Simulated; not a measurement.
**CsReC2: from a guess to a relaxed structure**

Where does this trial cell of CsReC2 go when cell and atoms are let free?

Method: DFT PBE, scalar-relativistic, plane waves, PAW.

**1. Starting point**

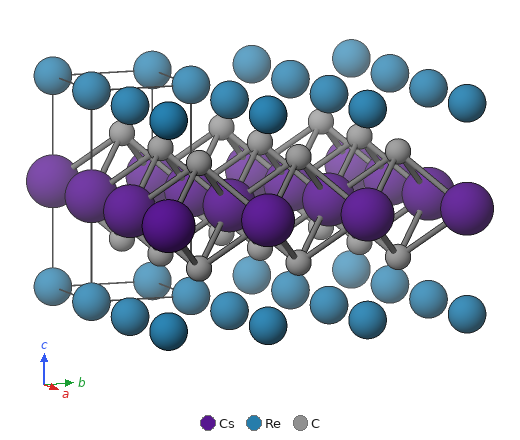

The starting structure, seen slightly off an axis (caesium purple, rhenium blue, carbon grey). 3×3×1 cells are drawn. Atoms on the faces are drawn again on the opposite ones.

Structure file:

```cif
data_structure
_symmetry_space_group_name_H-M 'P 1'
_symmetry_Int_Tables_number 1
_cell_length_a 3.3859
_cell_length_b 3.3859
_cell_length_c 6.7718
_cell_angle_alpha 90.000
_cell_angle_beta 90.000
_cell_angle_gamma 90.000
_cell_volume 77.64
loop_
_atom_site_label
_atom_site_type_symbol
_atom_site_fract_x
_atom_site_fract_y
_atom_site_fract_z
_atom_site_occupancy
Cs1 Cs 0.00000 0.00000 0.50000 1
Re1 Re 0.00000 0.00000 0.00000 1
C1 C 0.50000 0.50000 0.25000 1
C2 C 0.50000 0.50000 0.75000 1
```

The cell is invented: ordered mixture on the cation sites of caesium chloride (P4/mmm, No. 123). The dimensions are guesses.

**2. A first look at the guess**

input.yaml

```yaml
crystal:
  lattice:
    - [3.38592284, 0.0, 0.0]
    - [0.0, 3.38592284, 0.0]
    - [0.0, 0.0, 6.77184568]
  atoms:
    - { symbol: Cs, position: [0.0, 0.0, 0.5] }
    - { symbol: Re, position: [0.0, 0.0, 0.0] }
    - { symbol: C, position: [0.5, 0.5, 0.25] }
    - { symbol: C, position: [0.5, 0.5, 0.75] }
basis:
  ecutwfc: 420
kpoints:
  mp_grid: { grid: [6, 6, 4] }
hamiltonian:
  xc: pbe
scf:
  occupations: { method: gaussian, width: 0.1 }
  lower_state_search: "off"
output:
  forces: true
  stress: true
  eigenvalues: true
```

The run is started by

```sh
> dft run input.yaml --threads 1 --pin off --max-ram 2048MiB --backend cpu --events-out ev --progress --plain --runs-dir out
```

Output, cut to the lines that bear on the results:

```text
Warning: RAYON_NUM_THREADS=1 ignored (pool sized by the plan → 1); use --threads N
[...]
Pseudopotentials: kind: paw
Pseudopotential: Cs, paw, valence charge 9, recommended cutoff 420 eV (normal), Cs.paw
Pseudopotential: Re, paw, valence charge 15, recommended cutoff 420 eV (normal), Re.paw
Pseudopotential: C, paw, valence charge 4, recommended cutoff 420 eV (normal), C.paw
Functional definition: PBE
[...]
Crystal: 4 atoms, lattice volume = 77.636 Å³
Basis set: ecut = 420 eV, 1507 PW (Γ), exchange–correlation on 48×48×96 points (8 copies of the dense FFT grid, shifted against one another)
Bands: 20, of which v1, the nominal top of the filled ones, is band 16 counted from 1 (15 counted from 0)
Symmetry: 16 space group operations
Space group: P4/mmm (ITA 123), of the structure as read, at distance tolerance 4.3e-5 Å
k-points: 30 of 144
[...]
SCF iter   1: F=—  HF=-17027.290969 eV  |F-HF|=—  |Δ(HF+E_count)|=         —  Δρ=1.23e-2  dr2=2.77e-1  ethr=1.77e-3  ⟨swp⟩=5.1  Hψ=2591  notcnv=0
[...]
SCF iter   7: F=-17027.280536 eV  HF=-17027.280536 eV  |F-HF|=9.64e-9  |Δ(HF+E_count)|=   1.80e-8  Δρ=3.17e-6  dr2=1.77e-8  ethr=3.13e-10  ⟨swp⟩=4.3  Hψ=2091  notcnv=0
[...]
SCF converged after 7 iterations
Free energy (F): -17027.280536 eV
[...]
E sigma→0 (E₀):  -17027.268229 eV
Entropy (-TS):   -0.024613 eV (-6.153 meV/atom)
Fermi energy:    9.194182 eV
[...]
--- Forces (eV/Å), atoms counted from 1 ---
  atom   1  Cs    -0.00000000     0.00000000     0.00000000
  atom   2  Re    -0.00000000     0.00000000     0.00000000
  atom   3  C      0.00000000     0.00000000    -4.15763725
  atom   4  C      0.00000000     0.00000000     4.15763725
[...]
--- Stress (GPa, compression-positive) ---
      -20.419584       0.000000       0.000000
        0.000000     -20.419584       0.000000
        0.000000       0.000000     -13.319692
  P = ⅓ Tr σ = -18.0530 GPa (-180.530 kbar)
--- Band table (eV; the first three rows and the last of 30) ---
  k-point 0: bands = ["-70.9570", "-32.7414", "-32.7414", "-32.6091", "-12.0202", "-1.2458", "-0.3567", "2.7246", "2.7246", "3.4694", "5.7270", "7.4340", "8.3648", "8.3648", "8.3896", "9.9750", "9.9968", "10.2475", "10.2475", "11.4007"]
[...]
```

Wall time 3.5 s (1 thread of Intel Xeon Platinum 8375C at 2.90GHz (Ice Lake), shared host); peak memory 0.49 GiB.

Read-out: pressure -18.1 GPa, largest force 4.16 eV/Å, gap on this mesh none (metal). A cheap, loose relaxation comes first.

**3. A loose first relaxation**

input.yaml, as its differences from that of step 2:

```diff
@@ -23 +23,6 @@
   eigenvalues: true
+relax:
+  adjacent_minimum: "off"
+  f_tol: 0.04
+  max_steps: 70
+  cell: { stress_tol: 0.4 }
```

The run is started by

```sh
> dft run input.yaml --threads 1 --pin off --max-ram 2048MiB --backend cpu --events-out ev --progress --plain --runs-dir out
```

Output:

```text
Warning: RAYON_NUM_THREADS=1 ignored (pool sized by the plan → 1); use --threads N
Engine: dft, x86_64-unknown-linux-gnu
[... 5 set-up lines as earlier in the session ...]
  parameter kappa = 0.804
  parameter beta = 0.06672455060314922
  exchange = pbe_x(kappa = kappa, mu = beta*pi^2/3)
  correlation = pbe_c(beta = beta)
Crystal: 4 atoms, lattice volume = 77.636 Å³
Basis set: ecut = 420 eV, 1507 PW (Γ), exchange–correlation on 48×48×96 points (8 copies of the dense FFT grid, shifted against one another)
Bands: 20, of which v1, the nominal top of the filled ones, is band 16 counted from 1 (15 counted from 0)
[... 2 set-up lines as earlier in the session ...]
k-points: 30 of 144
Non-local potential: Cs, projectors of the file, l = 0: 3, l = 1: 2, l = 2: 2, l = 3: 2
Non-local potential: Re, projectors of the file, l = 0: 3, l = 1: 2, l = 2: 2, l = 3: 1
Non-local potential: C, projectors of the file, l = 0: 2, l = 1: 2, l = 2: 1
PAW form: soft (Blöchl's): semilocal exchange-correlation on the pseudo side does not see the compensation charge
PAW one-centre angular grid: Cs, 194 points (default); XC on 64 Gauss nodes
PAW one-centre angular grid: Re, 590 points (default); XC on 64 Gauss nodes
PAW one-centre angular grid: C, 110 points (default); XC on 64 Gauss nodes
Initial density: superposition of atomic densities (neutral atoms: chi_scale 0, normalization atom), corrected by the library's trained network
Initial wavefunctions: pseudopotential atomic-orbital guess
Functional: x = pbe(κ = 0.804, μ = 0.2195149727645171), c = pbe(β = 0.06672455060314922)
SCF iter   1: F=—  HF=-17027.290969 eV  |F-HF|=—  |Δ(HF+E_count)|=         —  Δρ=1.23e-2  dr2=2.77e-1  ethr=1.77e-3  ⟨swp⟩=5.1  Hψ=2591  notcnv=0
preconditioner: auto → Kerker (q_TF=auto, 2.354 Å⁻¹)  [metal: Δε(μ)=0.024 eV  Ē_g=5.592 eV  σ=0.100 eV  W_gap=0.13  n_scr=16 (ndim 8)  ℏωp=19.8 eV  f_vac=0.000  D(μ)=4.68/eV (n_scr^D=46)]
SCF iter   2: F=—  HF=-17027.281412 eV  |F-HF|=—  |Δ(HF+E_count)|=   9.56e-3  Δρ=4.71e-3  dr2=3.93e-2  ethr=8.67e-4  ⟨swp⟩=1.0  Hψ=840  notcnv=0
SCF iter   3: F=—  HF=-17027.280390 eV  |F-HF|=—  |Δ(HF+E_count)|=   1.02e-3  Δρ=7.92e-4  dr2=8.30e-4  ethr=1.23e-4  ⟨swp⟩=1.2  Hψ=604  notcnv=0
SCF iter   4: F=—  HF=-17027.280484 eV  |F-HF|=—  |Δ(HF+E_count)|=   9.43e-5  Δρ=2.05e-4  dr2=2.66e-5  ethr=2.59e-6  ⟨swp⟩=1.8  Hψ=687  notcnv=0
SCF iter   5: F=—  HF=-17027.280536 eV  |F-HF|=—  |Δ(HF+E_count)|=   5.20e-5  Δρ=3.51e-5  dr2=1.90e-6  ethr=8.30e-8  ⟨swp⟩=2.4  Hψ=981  notcnv=0
SCF iter   6: F=—  HF=-17027.280536 eV  |F-HF|=—  |Δ(HF+E_count)|=   1.28e-8  Δρ=1.04e-5  dr2=1.65e-7  ethr=5.94e-9  ⟨swp⟩=2.4  Hψ=909  notcnv=0
SCF iter   7: F=-17027.280536 eV  HF=-17027.280536 eV  |F-HF|=9.65e-9  |Δ(HF+E_count)|=   1.80e-8  Δρ=3.17e-6  dr2=1.77e-8  ethr=3.13e-10  ⟨swp⟩=4.3  Hψ=2091  notcnv=0
SCF 1 converged in 7 iterations: F = -17027.280536 eV  dr2 = 1.77e-8
relax step   1: F+E_penalty+E_count = -17027.28053609 eV  Δ(F+E_penalty+E_count) = +0.000e0 eV  max|allowed force component| = 4.158e0 eV/Å  Δτ_max = 0.0000 Å  P = -18.053 GPa  Ω = 77.636 Å³  (7 SCF iters, dr2 threshold 1.00e-7 eV, accepted)
Crystal: 4 atoms, lattice volume = 72.673 Å³
Basis set: ecut = 420 eV, 1447 PW (Γ), exchange–correlation on 48×48×96 points (8 copies of the dense FFT grid, shifted against one another)
Initial density: handed on by an earlier stage of this run
Initial wavefunctions: those handed on with the density
SCF iter   1: F=—  HF=-17029.747136 eV  |F-HF|=—  |Δ(HF+E_count)|=         —  Δρ=4.14e-2  dr2=2.80e0  ethr=3.10e-3  ⟨swp⟩=6.2  Hψ=2646  notcnv=0
preconditioner: auto → Kerker (q_TF=auto, 2.380 Å⁻¹)  [metal: Δε(μ)=0.028 eV  Ē_g=6.227 eV  σ=0.100 eV  W_gap=0.16  n_scr=16 (ndim 8)  ℏωp=20.4 eV  f_vac=0.000  D(μ)=4.46/eV (n_scr^D=46)]
SCF iter   2: F=—  HF=-17029.593851 eV  |F-HF|=—  |Δ(HF+E_count)|=   1.53e-1  Δρ=1.95e-2  dr2=6.24e-1  ethr=3.10e-3  ⟨swp⟩=1.2  Hψ=851  notcnv=0
SCF iter   3: F=—  HF=-17029.542262 eV  |F-HF|=—  |Δ(HF+E_count)|=   5.16e-2  Δρ=3.06e-3  dr2=1.90e-2  ethr=1.95e-3  ⟨swp⟩=2.0  Hψ=741  notcnv=0  defer=1
SCF iter   4: F=—  HF=-17029.541033 eV  |F-HF|=—  |Δ(HF+E_count)|=   1.23e-3  Δρ=9.39e-4  dr2=1.80e-3  ethr=5.94e-5  ⟨swp⟩=2.0  Hψ=720  notcnv=0  defer=1
SCF iter   5: F=—  HF=-17029.540848 eV  |F-HF|=—  |Δ(HF+E_count)|=   1.85e-4  Δρ=2.54e-4  dr2=1.10e-4  ethr=5.62e-6  ⟨swp⟩=2.0  Hψ=762  notcnv=0  defer=1
SCF iter   6: F=—  HF=-17029.540820 eV  |F-HF|=—  |Δ(HF+E_count)|=   2.78e-5  Δρ=7.23e-5  dr2=6.89e-6  ethr=3.45e-7  ⟨swp⟩=2.1  Hψ=886  notcnv=0  defer=1
SCF iter   7: F=—  HF=-17029.540819 eV  |F-HF|=—  |Δ(HF+E_count)|=   1.09e-6  Δρ=1.71e-5  dr2=4.06e-7  ethr=2.15e-8  ⟨swp⟩=2.0  Hψ=946  notcnv=0  defer=1
SCF iter   8: F=-17029.540819 eV  HF=-17029.540819 eV  |F-HF|=2.33e-8  |Δ(HF+E_count)|=   2.01e-8  Δρ=4.70e-6  dr2=4.77e-8  ethr=1.25e-9  ⟨swp⟩=5.0  Hψ=2376  notcnv=0
SCF 2 converged in 8 iterations: F = -17029.540819 eV  dr2 = 4.77e-8
relax step   2: F+E_penalty+E_count = -17029.54081900 eV  Δ(F+E_penalty+E_count) = -2.260e0 eV  max|allowed force component| = 4.289e0 eV/Å  Δτ_max = 0.1950 Å  P = -19.226 GPa  Ω = 72.673 Å³  energy of the carried Pulay correction = +4.427e-3 eV  (8 SCF iters, dr2 threshold 4.00e-7 eV, accepted)
Crystal: 4 atoms, lattice volume = 67.926 Å³
Basis set: ecut = 420 eV, 1343 PW (Γ), exchange–correlation on 48×48×96 points (8 copies of the dense FFT grid, shifted against one another)
SCF iter   1: F=—  HF=-17031.979038 eV  |F-HF|=—  |Δ(HF+E_count)|=         —  Δρ=3.89e-2  dr2=1.78e0  ethr=3.10e-3  ⟨swp⟩=6.1  Hψ=2636  notcnv=0
preconditioner: auto → Kerker (q_TF=auto, 2.407 Å⁻¹)  [metal: Δε(μ)=0.077 eV  Ē_g=7.923 eV  σ=0.100 eV  W_gap=0.41  n_scr=16 (ndim 8)  ℏωp=21.8 eV  f_vac=0.000  D(μ)=2.09/eV (n_scr^D=16)]
SCF iter   2: F=—  HF=-17031.820092 eV  |F-HF|=—  |Δ(HF+E_count)|=   1.59e-1  Δρ=1.76e-2  dr2=4.02e-1  ethr=3.10e-3  ⟨swp⟩=1.7  Hψ=878  notcnv=0
SCF iter   3: F=—  HF=-17031.773622 eV  |F-HF|=—  |Δ(HF+E_count)|=   4.65e-2  Δρ=1.91e-3  dr2=7.39e-3  ethr=1.26e-3  ⟨swp⟩=2.0  Hψ=839  notcnv=0
SCF iter   4: F=—  HF=-17031.772244 eV  |F-HF|=—  |Δ(HF+E_count)|=   1.38e-3  Δρ=7.86e-4  dr2=1.78e-3  ethr=2.31e-5  ⟨swp⟩=2.2  Hψ=840  notcnv=0
SCF iter   5: F=—  HF=-17031.771952 eV  |F-HF|=—  |Δ(HF+E_count)|=   2.92e-4  Δρ=2.87e-4  dr2=1.63e-4  ethr=5.58e-6  ⟨swp⟩=1.9  Hψ=712  notcnv=0
SCF iter   6: F=—  HF=-17031.771891 eV  |F-HF|=—  |Δ(HF+E_count)|=   6.06e-5  Δρ=8.10e-5  dr2=1.14e-5  ethr=5.09e-7  ⟨swp⟩=2.4  Hψ=1007  notcnv=0
SCF iter   7: F=—  HF=-17031.771889 eV  |F-HF|=—  |Δ(HF+E_count)|=   2.47e-6  Δρ=2.75e-5  dr2=6.62e-7  ethr=3.57e-8  ⟨swp⟩=2.3  Hψ=916  notcnv=0
SCF iter   8: F=-17031.771888 eV  HF=-17031.771889 eV  |F-HF|=6.21e-8  |Δ(HF+E_count)|=   1.43e-8  Δρ=8.88e-6  dr2=1.04e-7  ethr=1.25e-9  ⟨swp⟩=4.9  Hψ=2434  notcnv=0
SCF 3 converged in 8 iterations: F = -17031.771888 eV  dr2 = 1.04e-7
relax step   3: F+E_penalty+E_count = -17031.77188844 eV  Δ(F+E_penalty+E_count) = -2.231e0 eV  max|allowed force component| = 3.936e0 eV/Å  Δτ_max = 0.1965 Å  P = -18.349 GPa  Ω = 67.926 Å³  energy of the carried Pulay correction = +8.945e-3 eV  (8 SCF iters, dr2 threshold 4.00e-7 eV, accepted)
[... from here on, the SCF cycles and remarks between the steps are left out ...]
relax step   4: F+E_penalty+E_count = -17033.76995320 eV  Δ(F+E_penalty+E_count) = -1.998e0 eV  max|allowed force component| = 3.277e0 eV/Å  Δτ_max = 0.1950 Å  P = -12.420 GPa  Ω = 63.100 Å³  energy of the carried Pulay correction = +1.385e-2 eV  (7 SCF iters, dr2 threshold 4.00e-7 eV, accepted)
relax step   5: F+E_penalty+E_count = -17035.01776341 eV  Δ(F+E_penalty+E_count) = -1.248e0 eV  max|allowed force component| = 2.034e0 eV/Å  Δτ_max = 0.1950 Å  P = -3.010 GPa  Ω = 60.360 Å³  energy of the carried Pulay correction = +1.679e-2 eV  (8 SCF iters, dr2 threshold 4.00e-7 eV, accepted)
relax step   6: F+E_penalty+E_count = -17035.34363850 eV  Δ(F+E_penalty+E_count) = -3.259e-1 eV  max|allowed force component| = 2.263e0 eV/Å  Δτ_max = 0.1950 Å  P = +7.572 GPa  Ω = 61.229 Å³  energy of the carried Pulay correction = +1.585e-2 eV  (9 SCF iters, dr2 threshold 4.00e-7 eV, accepted)
relax step   7: F+E_penalty+E_count = -17035.41203079 eV  Δ(F+E_penalty+E_count) = -6.839e-2 eV  max|allowed force component| = 7.865e-1 eV/Å  Δτ_max = 0.0642 Å  P = +0.568 GPa  Ω = 61.960 Å³  energy of the carried Pulay correction = +1.506e-2 eV  (7 SCF iters, dr2 threshold 4.00e-7 eV, accepted)
relax step   8: F+E_penalty+E_count = -17035.45620184 eV  Δ(F+E_penalty+E_count) = -4.417e-2 eV  max|allowed force component| = 3.276e-2 eV/Å  Δτ_max = 0.0359 Å  P = +0.365 GPa  Ω = 63.087 Å³  energy of the carried Pulay correction = +1.387e-2 eV  (6 SCF iters, dr2 threshold 4.00e-7 eV, accepted)
relax step   9: F+E_penalty+E_count = -17035.45606231 eV  Δ(F+E_penalty+E_count) = +1.395e-4 eV  max|allowed force component| = 4.612e-2 eV/Å  Δτ_max = 0.0046 Å  P = -0.046 GPa  Ω = 63.450 Å³  energy of the carried Pulay correction = +1.348e-2 eV  (6 SCF iters, dr2 threshold 4.00e-7 eV, accepted)
relax step  10: F+E_penalty+E_count = -17035.45628069 eV  Δ(F+E_penalty+E_count) = -2.184e-4 eV  max|allowed force component| = 3.418e-4 eV/Å  Δτ_max = 0.0019 Å  P = +0.015 GPa  Ω = 63.347 Å³  energy of the carried Pulay correction = +1.359e-2 eV  (6 SCF iters, dr2 threshold 1.33e-7 eV, accepted)
Initial wavefunctions: pseudopotential atomic-orbital guess (no wavefunctions were taken with the density)
iter 1 solved again at ethr=2.11e-7 eV; its pass at ethr=3.10e-3 eV (dr2=6.75e-5 eV) is discarded
SCF iter   1: F=—  HF=-17035.449823 eV  |F-HF|=—  |Δ(HF+E_count)|=         —  Δρ=4.74e-4  dr2=1.96e-5  ethr=2.11e-7  ⟨swp⟩=3.1  Hψ=4560  notcnv=0
preconditioner: auto → none  [insulator: Δε(μ)=0.129 eV  Ē_g=8.834 eV  σ=0.100 eV  W_gap=0.62  n_scr=16 (ndim 8)  ℏωp=21.9 eV  f_vac=0.000  D(μ)=2.51/eV (n_scr^D=16)  ε∞_Penn≈7.1]
SCF iter   2: F=—  HF=-17035.449824 eV  |F-HF|=—  |Δ(HF+E_count)|=   1.20e-6  Δρ=2.29e-4  dr2=3.89e-6  ethr=6.11e-8  ⟨swp⟩=2.3  Hψ=990  notcnv=0
SCF iter   3: F=—  HF=-17035.449831 eV  |F-HF|=—  |Δ(HF+E_count)|=   7.03e-6  Δρ=3.71e-5  dr2=8.40e-7  ethr=1.22e-8  ⟨swp⟩=2.0  Hψ=1073  notcnv=0
SCF iter   4: F=—  HF=-17035.449831 eV  |F-HF|=—  |Δ(HF+E_count)|=   2.47e-7  Δρ=1.15e-5  dr2=4.25e-8  ethr=2.63e-9  ⟨swp⟩=2.0  Hψ=819  notcnv=0
iter 5 did not close the SCF: its close was put off for the readings that it lacked (scf_convergence_deferred on its scf_iter line)
SCF iter   5: F=-17035.449831 eV  HF=-17035.449831 eV  |F-HF|=1.30e-9  |Δ(HF+E_count)|=   1.79e-8  Δρ=3.14e-6  dr2=1.59e-9  ethr=1.33e-10  ⟨swp⟩=2.0  Hψ=812  notcnv=0
SCF iter   6: F=-17035.449831 eV  HF=-17035.449831 eV  |F-HF|=3.64e-12  |Δ(HF+E_count)|=   1.54e-9  Δρ=2.36e-7  dr2=2.01e-11  ethr=4.95e-12  ⟨swp⟩=2.6  Hψ=2230  notcnv=0
SCF 11 converged in 6 iterations: F = -17035.449831 eV  dr2 = 2.01e-11
relax step  11: F+E_penalty+E_count = -17035.44983146 eV  Δ(F+E_penalty+E_count) = +6.449e-3 eV  max|allowed force component| = 1.628e-3 eV/Å  Δτ_max = 0.0000 Å  P = -0.095 GPa  Ω = 63.347 Å³  stress off target by 1.17e-1 GPa  SCF on the basis re-selected at this cell (its energy is not comparable with the rows above)  (6 SCF iters)
basis re-selected at this cell: Δ(F+E_penalty+E_count) = +6.449e-3 eV, ΔP = -0.110 GPa vs the last step (what re-selecting the basis moved, of the pressure what is left beyond the Pulay correction that the steps carried, after the strain that the cell walked since its last selection, with what the two solves' SCF thresholds leave and, on support functions, any second-order correction that the steps lacked; it is no measure of the basis error at this ecutwfc). This SCF's stress stands 1.17e-1 GPa from its target on what of the cell is left free (relax.cell.stress_tol is 4.00e-1 GPa) and its largest allowed force component is 1.63e-3 eV/Å (relax.f_tol is 4.00e-2 eV/Å): within both
SCF converged after 6 iterations
Free energy (F): -17035.449831 eV
Harris-Foulkes:  -17035.449831 eV  (|F-HF|=3.64e-12)
Internal energy: -17035.437287 eV  (E = F + TS)
E sigma→0 (E₀):  -17035.443559 eV
Entropy (-TS):   -0.012544 eV (-3.136 meV/atom)
Fermi energy:    13.766501 eV
--- Per-component energies (eV) ---
  E_band       = -174.636407
  E_kinetic    = 857.343040
  E_local      = -2244.001798  (includes V_loc(G=0)·N_el)
  E_nonlocal   = 134.613763
  E_hartree    = 900.663753
  E_xc         = -673.355290
  E_vxc        = -548.618245  (∫ρ·V_xc dr)
  E_paw        = -13923.056515  (= ΣΔE_a)
  E_vpaw       = -175.300454  (= ΣTr[D̂ρ^β])
  E_aug_tail   = -0.000060  (compensation charges beyond the density's cutoff)
  E_ewald      = -2087.644180
  E_smearing   = -0.012544  (= −TS)
  E_closure    = 0.000000  (closes the sum)
  Σ components = -17035.449831   (vs F -17035.449831, Δ=0.00e0)
--- Forces (eV/Å), atoms counted from 1 ---
  atom   1  Cs     0.00000000    -0.00000000     0.00000000
  atom   2  Re     0.00000000     0.00000000     0.00000000
  atom   3  C      0.00000000     0.00000000     0.00162787
  atom   4  C      0.00000000     0.00000000    -0.00162787
  max |Σ_I F_I| component: 4.73e-30 eV/Å
--- Stress (GPa, compression-positive) ---
       -0.084028       0.000000       0.000000
        0.000000      -0.084028       0.000000
        0.000000       0.000000      -0.116647
  P = ⅓ Tr σ = -0.0949 GPa (-0.949 kbar)
--- Band table (eV; the first three rows and the last of 30) ---
  k-point 0: bands = ["-66.8873", "-28.9370", "-28.9370", "-28.2835", "-10.6209", "-3.0294", "2.3759", "5.8259", "5.8259", "6.7031", "8.3544", "9.1417", "10.8740", "10.8740", "11.7784", "11.7784", "13.1085", "14.0413", "15.1371", "15.9425"]
  k-point 1: bands = ["-66.8873", "-28.9370", "-28.9370", "-28.2835", "-10.6189", "-3.0485", "2.5021", "5.8246", "5.8246", "6.0703", "9.1217", "9.1427", "10.8580", "10.8580", "11.8079", "11.8079", "13.1085", "14.2106", "15.1219", "15.7840"]
  k-point 2: bands = ["-66.8873", "-28.9369", "-28.9369", "-28.2835", "-10.6168", "-3.0673", "2.6454", "5.6175", "5.8232", "5.8232", "9.1437", "9.7234", "10.8432", "10.8432", "11.8365", "11.8365", "13.1086", "14.4530", "15.1068", "15.5512"]
  k-point 29: bands = ["-66.8676", "-29.1533", "-29.1533", "-28.2335", "-8.4766", "-2.0126", "1.5128", "1.5128", "4.7052", "7.5928", "8.1968", "8.1968", "9.0715", "9.0715", "11.2738", "12.8309", "13.6822", "15.3044", "16.4271", "16.7572"]
--- Relaxed structure (10 steps of the walk, 10 accepted, 1 SCFs on fresh bases) ---
  F+E_penalty+E_count = -17035.44983146 eV   max|allowed force component| = 1.628e-3 eV/Å   (the final SCF, on the basis selected at the relaxed cell)
  cell:  # Å, volume = 63.3471 Å³
    - [3.0598823750640674, -4.127251346645428e-33, 0.0]
    - [-4.127251346645428e-33, 3.0598823750640674, 0.0]
    - [0.0, 0.0, 6.765770277412114]
  atoms:
    - { symbol: Cs, position: [-1.4676655679788674e-34, 2.312159120695271e-36, 0.49999999999999994] }
    - { symbol: Re, position: [1.803154301655125e-33, 1.3678538942251302e-36, 2.049336098842473e-18] }
    - { symbol: C, position: [0.49999999999999994, 0.49999999999999994, 0.10958194622979382] }
    - { symbol: C, position: [0.49999999999999994, 0.49999999999999994, 0.8904180537702064] }
```

It took 50 s on 1 thread of Intel Xeon Platinum 8375C at 2.90GHz (Ice Lake), shared host; peak memory 0.52 GiB.

The steps of the relaxation:

```csv
step,E - E(step 1) (eV/cell),largest force component (eV/Å),pressure (GPa),volume (Å³)
1,0.0000,4.1576,-18.05,77.64
2,-2.2603,4.2886,-19.23,72.67
3,-4.4914,3.9361,-18.35,67.93
4,-6.4894,3.2773,-12.42,63.10
5,-7.7372,2.0343,-3.01,60.36
6,-8.0631,2.2629,7.57,61.23
7,-8.1315,0.7865,0.57,61.96
8,-8.1757,0.0328,0.37,63.09
9,-8.1755,0.0461,-0.05,63.45
10,-8.1757,0.0003,0.01,63.35
11,-8.1693,0.0016,-0.09,63.35
```

Step 1 is the start. Step 11 repeats the geometry before it on a plane-wave basis chosen anew for that cell, so its energy need not be comparable with the rows above.

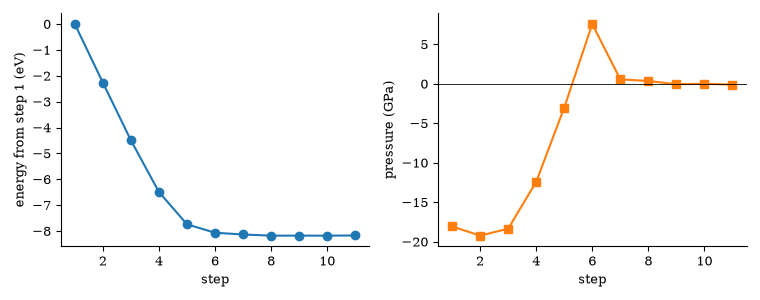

Energy and pressure along the relaxation.

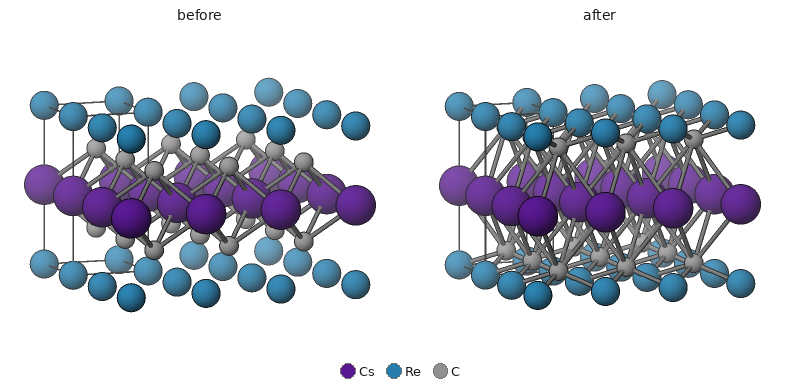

The structure before (left) and after (right) the relaxation, drawn at the same scale.

|  | before | after | change |
| --- | --- | --- | --- |
| a (Å) | 3.386 | 3.060 | -9.6 % |
| b (Å) | 3.386 | 3.060 | -9.6 % |
| c (Å) | 6.772 | 6.766 | -0.1 % |
| volume (Å³/atom) | 19.41 | 15.84 | -18.4 % |
| shortest distance (Å) | 2.932 | 1.483 | -49.4 % |
| space group (0.01 Å) | P4/mmm | P4/mmm | same |

The run keeps the 16 symmetry operations of the start, so it could not have lowered the symmetry.

(Continued in part 2 of 2.)
